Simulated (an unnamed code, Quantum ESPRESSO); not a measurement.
# Thickness dependence of 2H-CrSe2, part 7 of 9

What does each added layer of 2H-CrSe2 bring in screening, and what does it do to the gap?

Quantum ESPRESSO 7.5; plane-wave DFT, PBE, GBRV ultrasoft pseudopotentials; geometry by the unnamed code with PAW datasets.

So far. Step 13 (Electrostatic potential, 2 layers): The slope in the vacuum is 0.100 eV/Å for an applied 0.10 V/Å, as it should be. Step 14 (Band structure, 2 layers: no field): Along this path the valence top lies at Γ and the conduction bottom at K.

## Step 16: Relaxation with the unnamed code, 3 layers

Level of this step: plane-wave DFT, PBE-D3(BJ), unnamed-code PAW (unnamed code).

System of this step: 2H-CrSe2, 3 layers, AA' stacking. The cell holds 9 atoms: 6 Se and 3 Cr. Cell: a = 3.210 Å, b = 3.210 Å, c = 33.406 Å, α = 90.0°, β = 90.0°, γ = 120.0°. It derives from CrSe2. Vacuum lies along c.

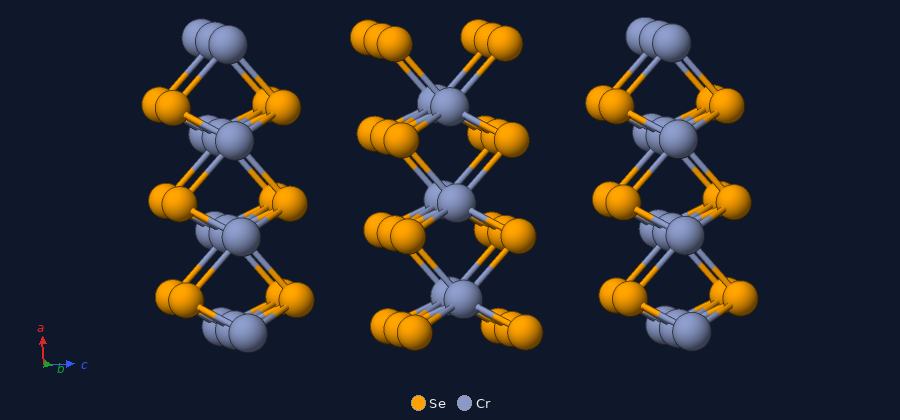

The cell of this step (selenium orange, chromium light blue). Bonds to atoms that aren't drawn are left out. 3×2×1 cells are drawn. Some periodic images of atoms are drawn too.

input.yaml

```yaml
crystal:
  lattice:
    - [3.21, 0.0, 0.0]
    - [-1.605, 2.7799415461, 0.0]
    - [0.0, 0.0, 33.4061754012]
  atoms:
    - { symbol: Se, position: [0.3333333333, 0.6666666667, 0.2544439732] }
    - { symbol: Cr, position: [0.0, 0.0, 0.3033679386] }
    - { symbol: Se, position: [0.3333333333, 0.6666666667, 0.3522919039] }
    - { symbol: Se, position: [0.0, 0.0, 0.4510760347] }
    - { symbol: Cr, position: [0.3333333333, 0.6666666667, 0.5] }
    - { symbol: Se, position: [0.0, 0.0, 0.5489239653] }
    - { symbol: Se, position: [0.3333333333, 0.6666666667, 0.6477080961] }
    - { symbol: Cr, position: [0.0, 0.0, 0.6966320614] }
    - { symbol: Se, position: [0.3333333333, 0.6666666667, 0.7455560268] }
kpoints:
  mp_grid: { grid: [12, 12, 1] }
hamiltonian:
  xc: pbe
  dispersion: d3bj
scf:
  occupations: { method: fermi_dirac, width: 0.05 }
  convergence: { dr2_threshold: 1.0e-08 }
efield:
  axis: 3
  dipole_correction: true
  ramp_position: 0.97
  ramp_width: 0.04
relax:
  f_tol: 0.01
  cell: { fix: [c, alpha, beta] }
output:
  write_potential: true
  write_density: true
  volumetric_format: npy
```

Run with:

```
$ dft run input.yaml --threads 4 --pin off --max-ram 16384MiB --backend cpu --events-out ev --progress --plain --runs-dir out
```

Numbers of over 12 decimals in the logs are rounded to 6 here.

The log of the run:

```text
[...]
Crystal: 9 atoms, lattice volume = 298.104 Å³
Basis set: ecut = 420 eV, 5931 PW (Γ), exchange–correlation on 48×48×450 points (8 copies of the dense FFT grid, shifted against one another)
Bands: 83, of which v1, the nominal top of the filled ones, is band 69 counted from 1 (68 counted from 0)
Symmetry: 6 space group operations
k-points: 19 of 144 (time reversal used)
[...]
SCF iter   1: F=—  HF=-42955.051890 eV  |F-HF|=—  |Δ(HF+E_count)|=         —  Δρ=4.47e-3  dr2=2.75e-1  ethr=1.77e-3  p=0.000 e·Å  D=2.57e-4 V/Å  ΔV_dip=-0.01 eV  dr2_dipole=3.68e-6  V_vac-E_F(+/−)=4.33/4.33 eV  ⟨swp⟩=8.1  Hψ=6020  notcnv=0  defer=4
[...]
SCF iter  14: F=-42955.039991 eV  HF=-42955.039991 eV  |F-HF|=5.49e-8  |Δ(HF+E_count)|=   4.60e-8  Δρ=9.98e-7  dr2=5.44e-9  ethr=7.25e-12  p=0.000 e·Å  D=8.11e-6 V/Å  ΔV_dip=-0.00 eV  dr2_dipole=3.30e-11  V_vac-E_F(+/−)=4.77/4.77 eV  ⟨swp⟩=7.4  Hψ=9079  notcnv=0
SCF 1 converged in 14 iterations: F = -42955.039991 eV  dr2 = 5.44e-9
[...]
relax step   1: F+E_penalty+E_count = -42955.03999109 eV  Δ(F+E_penalty+E_count) = +0.000e0 eV  max|allowed force component| = 1.010e0 eV/Å  Δτ_max = 0.0000 Å  P = -3.807 GPa  Ω = 298.104 Å³  fix = [c, alpha, beta]  reactions: c -5.670 GPa  (14 SCF iters, accepted)
Crystal: 9 atoms, lattice volume = 294.868 Å³
Basis set: ecut = 420 eV, 5811 PW (Γ), exchange–correlation on 48×48×450 points (8 copies of the dense FFT grid, shifted against one another)
[...]
SCF iter  15: F=-42955.271544 eV  HF=-42955.271544 eV  |F-HF|=2.95e-9  |Δ(HF+E_count)|=   6.46e-9  Δρ=8.67e-7  dr2=2.72e-9  ethr=7.25e-12  p=0.000 e·Å  D=3.58e-6 V/Å  ΔV_dip=-0.00 eV  dr2_dipole=6.75e-13  V_vac-E_F(+/−)=4.84/4.84 eV  ⟨swp⟩=8.2  Hψ=8756  notcnv=0
SCF 2 converged in 15 iterations: F = -42955.271544 eV  dr2 = 2.72e-9
relax step   2: F+E_penalty+E_count = -42955.27154449 eV  Δ(F+E_penalty+E_count) = -2.316e-1 eV  max|allowed force component| = 3.713e-1 eV/Å  Δτ_max = 0.1928 Å  P = +0.108 GPa  Ω = 294.868 Å³  energy of the carried Pulay correction = +2.716e-4 eV  fix = [c, alpha, beta]  reactions: c +1.097 GPa  (15 SCF iters, accepted)
Crystal: 9 atoms, lattice volume = 288.565 Å³
Basis set: ecut = 420 eV, 5583 PW (Γ), exchange–correlation on 48×48×450 points (8 copies of the dense FFT grid, shifted against one another)
[...]
SCF iter  14: F=-42955.317038 eV  HF=-42955.317038 eV  |F-HF|=7.88e-9  |Δ(HF+E_count)|=   6.97e-9  Δρ=1.11e-6  dr2=7.20e-9  ethr=7.25e-12  p=-0.000 e·Å  D=-1.44e-6 V/Å  ΔV_dip=0.00 eV  dr2_dipole=7.68e-14  V_vac-E_F(+/−)=4.73/4.73 eV  ⟨swp⟩=8.5  Hψ=8725  notcnv=0
SCF 3 converged in 14 iterations: F = -42955.317038 eV  dr2 = 7.20e-9
relax step   3: F+E_penalty+E_count = -42955.31703760 eV  Δ(F+E_penalty+E_count) = -4.549e-2 eV  max|allowed force component| = 7.959e-2 eV/Å  Δτ_max = 0.1933 Å  P = +0.149 GPa  Ω = 288.565 Å³  energy of the carried Pulay correction = +8.095e-4 eV  fix = [c, alpha, beta]  reactions: c -0.369 GPa  (14 SCF iters, accepted)
[...]
relax step   4: F+E_penalty+E_count = -42955.32172717 eV  Δ(F+E_penalty+E_count) = -4.690e-3 eV  max|allowed force component| = 1.288e-2 eV/Å  Δτ_max = 0.0469 Å  P = +0.007 GPa  Ω = 290.900 Å³  energy of the carried Pulay correction = +6.089e-4 eV  fix = [c, alpha, beta]  reactions: c -0.023 GPa  (13 SCF iters, accepted)
[...]
relax step   5: F+E_penalty+E_count = -42955.32174048 eV  Δ(F+E_penalty+E_count) = -1.331e-5 eV  max|allowed force component| = 2.683e-3 eV/Å  Δτ_max = 0.0010 Å  P = -0.002 GPa  Ω = 291.023 Å³  energy of the carried Pulay correction = +5.984e-4 eV  fix = [c, alpha, beta]  reactions: c -0.009 GPa  (7 SCF iters, accepted)
[...]
SCF iter   5: F=-42955.321129 eV  HF=-42955.321129 eV  |F-HF|=1.22e-9  |Δ(HF+E_count)|=   4.29e-9  Δρ=6.98e-7  dr2=2.19e-9  ethr=7.25e-12  p=-0.000 e·Å  D=-4.14e-6 V/Å  ΔV_dip=0.00 eV  dr2_dipole=1.98e-11  V_vac-E_F(+/−)=4.75/4.75 eV  ⟨swp⟩=8.7  Hψ=9879  notcnv=0
SCF 6 converged in 5 iterations: F = -42955.321129 eV  dr2 = 2.19e-9
relax step   6: F+E_penalty+E_count = -42955.32112879 eV  Δ(F+E_penalty+E_count) = +6.117e-4 eV  max|allowed force component| = 2.677e-3 eV/Å  Δτ_max = 0.0000 Å  P = -0.001 GPa  Ω = 291.023 Å³  fix = [c, alpha, beta]  reactions: c -0.007 GPa  stress off target by 1.88e-3 GPa on what of the cell is left free  SCF on the basis re-selected at this cell (its energy is not comparable with the rows above)  (5 SCF iters)
[...]
WARN: The output density's exchange-correlation potential varies sharply where the density is thin. Do not read a vacuum level from v_tot or v_xc, or from such a field of the output density. On a cell that repeats whose density bears no net charge and no dipole along the vacuum's axis use v_es (v_loc + v_h of the components); under efield.dipole_correction with no amplitude use v_es + v_field, which holds any externa [...]
dispersion: the relaxed geometry stands within reach of a switch of an atom's C6, across which e_disp changes (each atom's share, over what another start of this relaxation can change, counted as every distance, over a cell that relax.cell.fix or crystal.periodic holds in part: site 1 (Cr), some 0.23 eV, crossed with farther neighbours; site 4 (Cr), some 0.25 eV, crossed with farther neighbours; site 7 (Cr), some 0.23 eV, crossed with farther neighbours; some 0.72 eV in sum): a start on the other side of the switch can end at another minimum, lower or higher, and the walk did not compare the two: [rest of the remark cut]
SCF converged after 5 iterations
Free energy (F): -42955.321129 eV
[...]
Internal energy: -42955.320984 eV  (E = F + TS)
E sigma→0 (E₀):  -42955.321056 eV
Entropy (-TS):   -0.000145 eV (-0.016 meV/atom)
Fermi energy:    4.847745 eV
Dipole field:    D = 0.000001 V/Å  (p = 0.000001 e·Å, saw-weighted, corrected)
Work function:   Φ+ = 4.7503 eV   Φ− = 4.7503 eV
[...]
--- Forces (eV/Å), atoms counted from 1 ---
  atom   1  Se     0.00000000     0.00000000     0.00109142
  atom   2  Cr     0.00000000    -0.00000000    -0.00267691
  atom   3  Se     0.00000000     0.00000000     0.00192382
  atom   4  Se    -0.00000000    -0.00000000    -0.00077479
  atom   5  Cr     0.00000000     0.00000000     0.00000203
  atom   6  Se    -0.00000000    -0.00000000     0.00080285
  atom   7  Se     0.00000000     0.00000000    -0.00196496
  atom   8  Cr    -0.00000000    -0.00000000     0.00267280
  atom   9  Se     0.00000000     0.00000000    -0.00107833
  max |Σ_I F_I| component: 2.06e-6 eV/Å
--- Stress (GPa, compression-positive) ---
        0.001883       0.000000      -0.000000
        0.000000       0.001883      -0.000000
        0.000000      -0.000000      -0.006737
  P = ⅓ Tr σ = -0.0010 GPa (-0.010 kbar)
--- Band table (eV; the first three rows and the last of 19) ---
  k-point 0: bands = [... 65 lower, 3.5277, 3.9676, 4.4284, 4.5777, 7.2528, 7.2528, 7.2883, 7.2883, ... 10 higher]
  k-point 1: bands = [... 65 lower, 3.6969, 3.9762, 4.4011, 4.4957, 6.8572, 6.8748, 6.9057, 6.9421, ... 10 higher]
  k-point 2: bands = [... 65 lower, 3.6684, 3.9350, 4.1636, 4.2012, 6.1006, 6.1666, 6.2376, 6.2669, ... 10 higher]
  k-point 18: bands = [... 65 lower, 2.6902, 4.3217, 4.3768, 4.4227, 5.1905, 5.1980, 5.1994, 5.8113, ... 10 higher]
--- Relaxed structure (5 steps of the walk, 5 accepted, 1 SCFs on fresh bases) ---
[...]
cell:  # Å, volume = 291.0233 Å³
    - [3.171649, -2.838522918944548e-18, 0]
    - [-1.585825, 2.746729, 0]
    - [0, 0, 33.4061754012]
  atoms:
    - { symbol: Se, position: [0.333333, 0.666667, 0.265482] }
    - { symbol: Cr, position: [0, -2.1701890401338497e-17, 0.312573] }
    - { symbol: Se, position: [0.333333, 0.666667, 0.359635] }
    - { symbol: Se, position: [0, -2.1701890401338543e-17, 0.452972] }
    - { symbol: Cr, position: [0.333333, 0.666667, 0.499999] }
    - { symbol: Se, position: [0, -2.1701890401338546e-17, 0.547027] }
    - { symbol: Se, position: [0.333333, 0.666667, 0.640366] }
    - { symbol: Cr, position: [0, -2.1701890401338466e-17, 0.687428] }
    - { symbol: Se, position: [0.333333, 0.666667, 0.734518] }
```

Wall time 96 s (4 threads of Arm Neoverse V1, shared host); peak memory 1 GiB.

Relaxation path:

```csv
step,energy less that of the first step (eV),largest force component (eV/Å),pressure (GPa),volume (Å³)
1,0.0000,1.0096,-3.81,298.10
2,-0.2316,0.3713,0.11,294.87
3,-0.2770,0.0796,0.15,288.56
4,-0.2817,0.0129,0.01,290.90
5,-0.2817,0.0027,0.00,291.02
6*,-0.2811,0.0027,0.00,291.02
```

Relaxation steps marked * repeat the geometry before them on a plane-wave basis chosen anew for their cell, so energy and pressure can jump there.

Forces are held to the 6 operations that the run works with; a distortion that breaks them can't arise in this run.

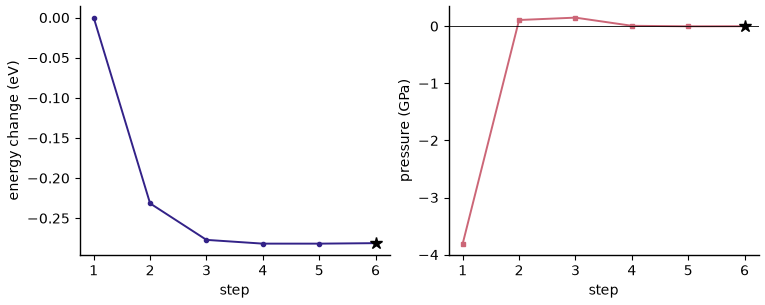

Energy and pressure along the relaxation. Stars mark steps on a basis chosen anew.

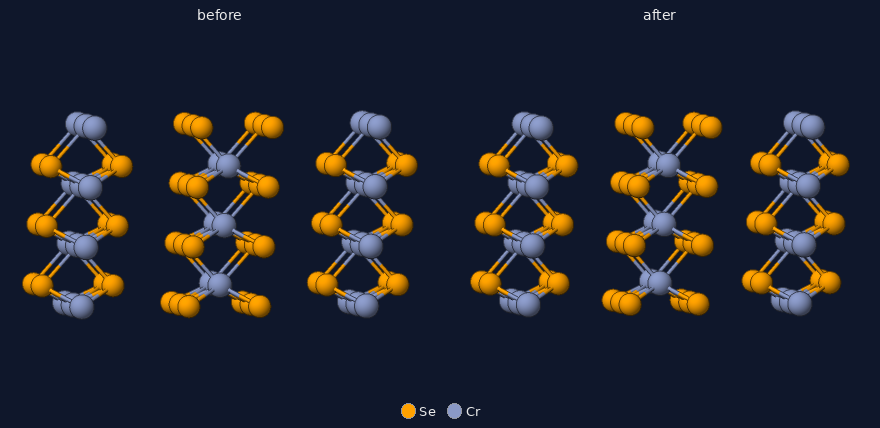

The structure before and after the relaxation, drawn at the same scale. Bonds to atoms that aren't drawn are left out.

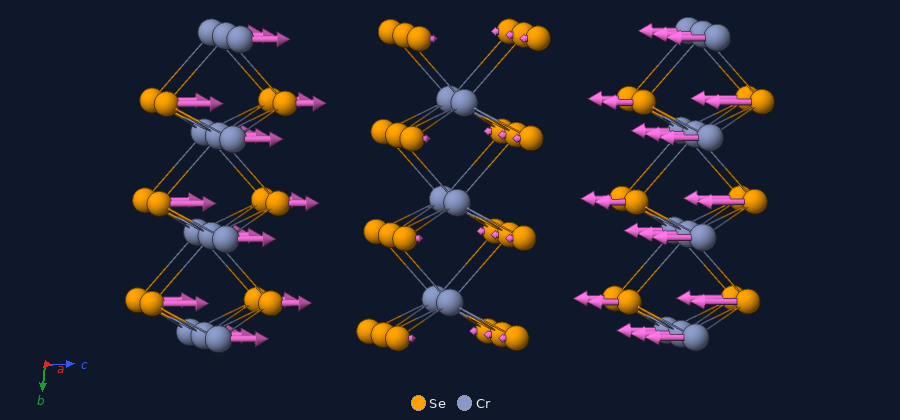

Displacements in the relaxation, exaggerated, measured against the changing cell; the longest in the cell stands for 0.37 Å. Bonds to atoms that aren't drawn are left out. 2×3×1 cells are drawn. Some periodic images of atoms are drawn too.

```csv
cell as run,before,after,change
a (Å),3.210,3.172,-1.2 %
b (Å),3.210,3.172,-1.2 %
```

The atoms that moved most (Å, along periodic axes as changes of fractional coordinates times the final cell, across vacuum about the mean position):

```csv
atom,dx,dy,dz,length
Se1,0.000,0.000,0.369,0.369
Se9,0.000,0.000,-0.369,0.369
Cr2,0.000,0.000,0.308,0.308
Cr8,0.000,0.000,-0.307,0.307
Se3,0.000,0.000,0.245,0.245
Se7,0.000,0.000,-0.245,0.245
Se6,0.000,0.000,-0.063,0.063
Se4,0.000,0.000,0.063,0.063
```

This step gave:

| Quantity | Value |
| --- | --- |
| free energy | -42955.3211 eV |
| energy at zero smearing | -42955.3211 eV |
| Fermi energy | 4.848 eV |
| gap by band count | 0.6128 eV |
| dipole along the normal | 1.32e-6 e·Å |
| vacuum level at the upper face over a Fermi level inside the gap | 4.750 eV |
| vacuum level at the lower face over a Fermi level inside the gap | 4.750 eV |

## Step 17: Ground state, 3 layers: no field

Level of this step: plane-wave DFT, PBE, GBRV ultrasoft pseudopotentials (Quantum ESPRESSO 7.5).

n3.f0.in

```
&control
  prefix = 'n3.f0'
  outdir = './out'
  pseudo_dir = './pseudo'
  calculation = 'scf'
  tprnfor = .true.
  tefield = .true.
  dipfield = .true.
/
&system
  ibrav = 0
  nat = 9
  ntyp = 2
  ecutwfc = 40
  ecutrho = 200
  occupations = 'smearing'
  smearing = 'fd'
  degauss = 0.004
  edir = 3
  emaxpos = 0.97
  eopreg = 0.04
  eamp = 0.0
  nbnd = 43
/
&electrons
  conv_thr = 1e-09
  mixing_beta = 0.4
  electron_maxstep = 120
  mixing_mode = 'plain'
/
ATOMIC_SPECIES
  Se  78.9710  se_pbe_v1.uspp.F.UPF
  Cr  51.9961  cr_pbe_v1.5.uspp.F.UPF
CELL_PARAMETERS angstrom
  3.17164928769214 -0.00000000000000 0.00000000000000
  -1.58582464384607 2.74672885503621 -0.00000000000000
  0.00000000000000 -0.00000000000000 33.40617540120000
ATOMIC_POSITIONS crystal
  Se  0.333333333333 0.666666666667 0.265482455985
  Cr  0.000000000000 -0.000000000000 0.312572959842
  Se  0.333333333333 0.666666666667 0.359634748152
  Se  -0.000000000000 -0.000000000000 0.452971727244
  Cr  0.333333333333 0.666666666667 0.499999392602
  Se  -0.000000000000 -0.000000000000 0.547027063287
  Se  0.333333333333 0.666666666667 0.640365882811
  Cr  0.000000000000 -0.000000000000 0.687427641928
  Se  0.333333333333 0.666666666667 0.734518128148
K_POINTS automatic
  12 12 1 0 0 0
```

Run with:

```
$ OMP_NUM_THREADS=1 mpirun -n 4 pw.x -nk 4 -in n3.f0.in > n3.f0.out
```

The log of the run:

```text
[banner, memory and clock lines left out]
Program PWSCF v.7.5 starts
[...]
number of electrons       =        78.00
     number of Kohn-Sham states=           43
     kinetic-energy cutoff     =      40.0000  Ry
     charge density cutoff     =     200.0000  Ry
[...]
number of k points=    74  Fermi-Dirac smearing, width (Ry)=  0.0040
[...]
Dense  grid:    94071 G-vectors     FFT dimensions: (  27,  27, 288)
[...]
negative rho (up, down):  9.492E-03 0.000E+00
[...]
Starting wfcs are   54 randomized atomic wfcs
[...]
negative rho (up, down):  1.086E-02 0.000E+00
[...]
estimated scf accuracy    <       1.87142163 Ry
[...]
negative rho (up, down):  9.803E-03 0.000E+00
[...]
estimated scf accuracy    <      12.33570472 Ry
[...]
negative rho (up, down):  9.805E-03 0.000E+00
[...]
estimated scf accuracy    <       0.71705116 Ry
[...]
negative rho (up, down):  9.885E-03 0.000E+00
[...]
estimated scf accuracy    <       0.29890768 Ry
[...]
negative rho (up, down):  9.828E-03 0.000E+00
[...]
estimated scf accuracy    <       0.09000520 Ry
[...]
negative rho (up, down):  9.752E-03 0.000E+00
[...]
estimated scf accuracy    <       0.06073164 Ry
[...]
negative rho (up, down):  9.653E-03 0.000E+00
[...]
estimated scf accuracy    <       0.05049111 Ry
[...]
negative rho (up, down):  9.593E-03 0.000E+00
[...]
estimated scf accuracy    <       0.01905888 Ry
[...]
negative rho (up, down):  9.583E-03 0.000E+00
[...]
estimated scf accuracy    <       0.00398005 Ry
[...]
negative rho (up, down):  9.591E-03 0.000E+00
[...]
estimated scf accuracy    <       0.00056497 Ry
[...]
negative rho (up, down):  9.594E-03 0.000E+00
[...]
estimated scf accuracy    <       0.00029663 Ry
[...]
negative rho (up, down):  9.596E-03 0.000E+00
[...]
estimated scf accuracy    <       0.00014019 Ry
[...]
negative rho (up, down):  9.599E-03 0.000E+00
[...]
estimated scf accuracy    <       0.00001563 Ry
[...]
negative rho (up, down):  9.598E-03 0.000E+00
[...]
estimated scf accuracy    <       0.00002633 Ry
[...]
negative rho (up, down):  9.597E-03 0.000E+00
[...]
estimated scf accuracy    <       0.00001139 Ry
[...]
negative rho (up, down):  9.597E-03 0.000E+00
[...]
estimated scf accuracy    <       0.00000271 Ry
[...]
negative rho (up, down):  9.597E-03 0.000E+00
[...]
estimated scf accuracy    <       0.00000050 Ry
[...]
negative rho (up, down):  9.597E-03 0.000E+00
[...]
estimated scf accuracy    <       0.00000235 Ry
[...]
negative rho (up, down):  9.597E-03 0.000E+00
[...]
estimated scf accuracy    <       0.00000028 Ry
[...]
negative rho (up, down):  9.597E-03 0.000E+00
[...]
estimated scf accuracy    <       0.00000013 Ry
[...]
negative rho (up, down):  9.597E-03 0.000E+00
[...]
estimated scf accuracy    <       0.00000007 Ry
[...]
negative rho (up, down):  9.597E-03 0.000E+00
[...]
estimated scf accuracy    <       0.00000004 Ry
[...]
negative rho (up, down):  9.597E-03 0.000E+00
[...]
estimated scf accuracy    <       0.00000002 Ry
[...]
negative rho (up, down):  9.597E-03 0.000E+00
[...]
Total length         60.6034 bohr
[...]
estimated scf accuracy    <          3.5E-09 Ry
[...]
negative rho (up, down):  9.597E-03 0.000E+00
[...]
Computed dipole along edir(3) :
        Dipole               -0.0000 Ry au,         -0.0001 Debye
        Dipole field         -0.0000 Ry au,
        Potential amp.        0.0000 Ry
        Total length         60.6034 bohr
[...]
the Fermi energy is     3.6720 ev
!    total energy              =    -788.40539021 Ry
     estimated scf accuracy    <          6.1E-10 Ry
     smearing contrib. (-TS)   =      -0.00002102 Ry
     internal energy E=F+TS    =    -788.40536919 Ry
[...]
one-electron contribution =   -5822.74726753 Ry
     hartree contribution      =    2925.51983562 Ry
     xc contribution           =    -245.85782564 Ry
     ewald contribution        =    2354.67988837 Ry
     electric field correction =       0.00000000 Ry
     convergence has been achieved in  25 iterations
     negative rho (up, down):  9.597E-03 0.000E+00
[...]
Total force =     0.008125     Total SCF correction =     0.000066
[...]
```

Numbers from this step:

| Item | Value |
| --- | --- |
| free energy | -10726.8018 eV |
| energy at zero smearing | -10726.8017 eV |
| Fermi energy | 3.672 eV |
| dipole along the normal | -2.08e-5 e·Å |
| valence top, on the run's zero | 3.407 eV |
| conduction bottom, on the run's zero | 4.017 eV |
| gap by band count | 0.6101 eV |

## Step 18: Electrostatic potential, 3 layers

n3.f0.pot.in

```
&inputpp
  prefix = 'n3.f0'
  outdir = './out'
  filplot = 'n3.f0.pot.dat'
  plot_num = 11
/
```

Run with:

```
$ OMP_NUM_THREADS=1 mpirun -n 4 pp.x -in n3.f0.pot.in > n3.f0.pot.out
```

Read from the output:

| Item | Value |
| --- | --- |
| slope of the potential above | 4.38e-5 eV/Å |
| upper vacuum line continued to the top atoms, over the valence top | 5.019 eV |
| slope of the potential below | -2.95e-5 eV/Å |
| lower vacuum line continued to the bottom atoms, over the valence top | 5.018 eV |
| vacuum level at the upper face over the valence top of the mesh | 5.019 eV |
| vacuum level at the lower face over the valence top of the mesh | 5.019 eV |

(Continued in part 8 of 9.)

[Logs are printed without paths, hosts, clocks, repeated set-up lines and the standing remarks that a program may print on its own settings, such as how far it seeks lower states.]

[Hosts, paths, dates, database ids (printed as entryN), source tags and the programs' standing remarks are cut or masked in the printed files.]

[Maps of the electrostatic potential energy from the unnamed code leave out the sawtooth potential of an applied field or a dipole correction, so their vacuum need not be flat; planar profiles and work functions include it.]
